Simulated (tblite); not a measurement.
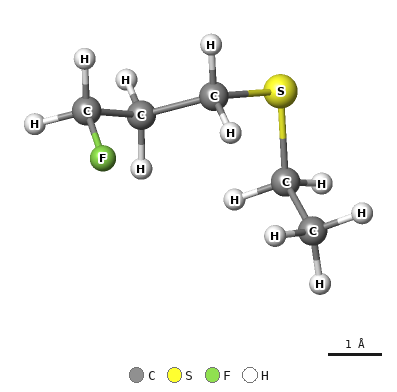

C5H11FS (charge +1, multiplicity 2), before the relaxation. Style: ball-and-stick. Shown from a free direction.

Method: GFN2-xTB geometry optimisation, gas phase (tblite).

```xyz
18

C     2.3920    0.7825   -0.0113
C     1.9321   -0.6012    0.3912
S     1.0006   -1.4711   -0.8959
C    -0.4921   -0.4024   -1.0421
C    -1.3581   -0.4543    0.2287
C    -2.6523    0.3187    0.0048
F    -2.3467    1.6249   -0.2449
H     3.0460    1.2096    0.7638
H     1.5431    1.4675   -0.1188
H     2.9414    0.7660   -0.9454
H     2.8202   -1.2177    0.6037
H     1.3539   -0.5758    1.3295
H    -1.0709   -0.7887   -1.8757
H    -0.1940    0.6124   -1.2886
H    -1.6041   -1.4788    0.4895
H    -0.8249    0.0003    1.0755
H    -3.2742    0.2877    0.9054
H    -3.2207   -0.0735   -0.8408
```

Question: Predict the outcome.

Answer: H10 moves most after the best rigid fit: 0.95 Å. By element the largest moves are H 0.95 Å, F 0.70 Å, C 0.49 Å, S 0.41 Å. Among the contacts that change: S3–C4 1.842 → 1.793 Å, C1–H8 1.100 → 1.088 Å, C2–H12 1.102 → 1.097 Å, C1–H10 1.084 → 1.089 Å. Bond angles that change, for instance: S3–C2–H12 110.3° → 105.4°, C1–C2–S3 114.0° → 118.2°, C2–S3–C4 101.2° → 105.0°. Among other motions, groups turn about C2–S3 by about 40°, C4–C5 by about 20°. Over 128 geometry steps the energy falls by 2.73 kcal/mol. Cost: 1.2 s on 1 thread of Arm Neoverse N1 (shared host).

History of the run:

| step | E − E(0), kcal/mol |
| --- | --- |
| 0 | 0.00 |
| 1 | -0.82 |
| 2 | -1.12 |
| 3 | -1.28 |
| 4 | -1.36 |
| 5 | -1.42 |
| 6 | -1.45 |
| 7 | -1.48 |
| 8 | -1.51 |
| 9 | -1.52 |
| 10 | -1.53 |
| 16 | -1.60 |
| 22 | -1.66 |
| 29 | -1.71 |
| 35 | -1.74 |
| 41 | -1.80 |
| 47 | -1.92 |
| 53 | -2.00 |
| 60 | -2.14 |
| 66 | -2.43 |
| 72 | -2.48 |
| 78 | -2.51 |
| 85 | -2.56 |
| 91 | -2.59 |
| 97 | -2.64 |
| 103 | -2.68 |
| 109 | -2.70 |
| 116 | -2.71 |
| 122 | -2.72 |
| 128 | -2.73 |

Final geometry:

```xyz
18

C     1.9313    0.8811    0.1043
C     2.0751   -0.6039    0.3331
S     0.9767   -1.7190   -0.5728
C    -0.4529   -0.7224   -0.9941
C    -1.4007   -0.5539    0.2110
C    -2.3736    0.5820   -0.0813
F    -1.6641    1.7478   -0.1906
H     2.7120    1.3893    0.6669
H     0.9771    1.2787    0.4413
H     2.0656    1.1358   -0.9463
H     3.0789   -0.9527    0.0715
H     1.9351   -0.8532    1.3919
H    -0.9629   -1.2436   -1.8044
H    -0.1180    0.2577   -1.3376
H    -1.9545   -1.4734    0.3947
H    -0.8369   -0.2977    1.1096
H    -3.0762    0.7071    0.7499
H    -2.9206    0.4464   -1.0186
```

After the run, drawn alike:

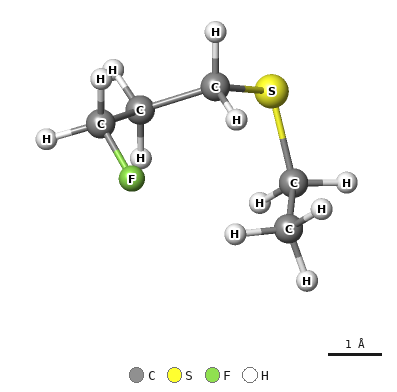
